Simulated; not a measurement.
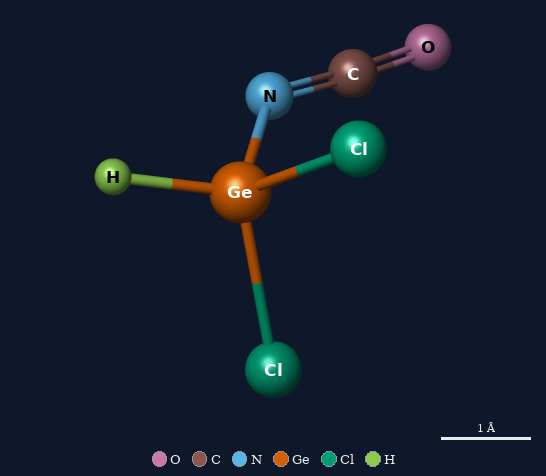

The structure as it stands in the input.

Input:

```yaml
crystal:
  periodic: [false, false, false]
  atoms:
    - {symbol: O, position_ang: [-0.836960, -2.804820, -0.150812]}
    - {symbol: C, position_ang: [-0.201622, -1.835047, -0.136901]}
    - {symbol: N, position_ang: [0.530950, -0.876316, -0.134193]}
    - {symbol: Ge, position_ang: [0.349666, 0.916527, 0.035055]}
    - {symbol: Cl, position_ang: [-0.929174, 1.625409, -1.514308]}
    - {symbol: Cl, position_ang: [-0.572110, 1.338372, 1.908791]}
    - {symbol: H, position_ang: [1.720550, 1.567775, -0.053333]}
basis:
  gaussian: {orbitals: def2-SVP}
hamiltonian: {xc: {name: PBE}}
md: {timestep: 1 fs, n_steps: 30, ensemble: nvt_nose_hoover, temperature: 700, initial_velocities: maxwell_boltzmann, seed: 899}
```

Command:

```sh
dft run in.yaml --threads 4 --pin off --events-out ev --progress --plain --max-ram 10444MiB
```

Output (its end):

```
mean field -86114.50607599 eV, -3164.6497277838 hartree, gradient 1.7e-5 eV, S^2 0.000000; 1 other end points of the search recorded, 0 dependent functions left out
the calculation of the forces begins
reference -86114.50610454 eV, -3164.6497288330 hartree; 44, 44 occupied and 71, 71 virtual orbitals, 1272 factors
md step    30: t =    30.00 fs  T =   523.1 K  F+E_penalty+E_count = -86114.50607599 eV  E_kin = 0.338101 eV  conserved = -86114.17433730 eV  (30 SCF iters)
Total energy: -86114.50610454 eV, -3164.6497288330 hartree
Atom 0 at    -0.801547    -2.879167     0.154515 Å, force     0.840091     1.674260    -0.272318 eV/Å
Atom 1 at    -0.187659    -1.874026    -0.063475 Å, force    -0.291913    -1.392504    -0.023592 eV/Å
Atom 2 at     0.581775    -0.948550    -0.361094 Å, force    -0.972604     0.582155     0.575575 eV/Å
Atom 3 at     0.364076     0.903335     0.014982 Å, force    -0.759056    -0.760167    -0.614976 eV/Å
Atom 4 at    -0.930531     1.818562    -1.557836 Å, force     0.698292    -0.418224     0.699282 eV/Å
Atom 5 at    -0.643598     1.253667     1.917647 Å, force     0.180744    -0.136167    -0.300053 eV/Å
Atom 6 at     1.809399     1.352603     0.044256 Å, force     0.304446     0.450647    -0.063918 eV/Å
Dipole moment:     0.303974     0.263138     0.044163 e Å
```

The calculation finished and met its thresholds.

The run behind this (7 atoms in its input) needed 28 s of wall time on 4 threads of AMD EPYC 7B13. The host was shared, so the time is rough. The program was a development build.
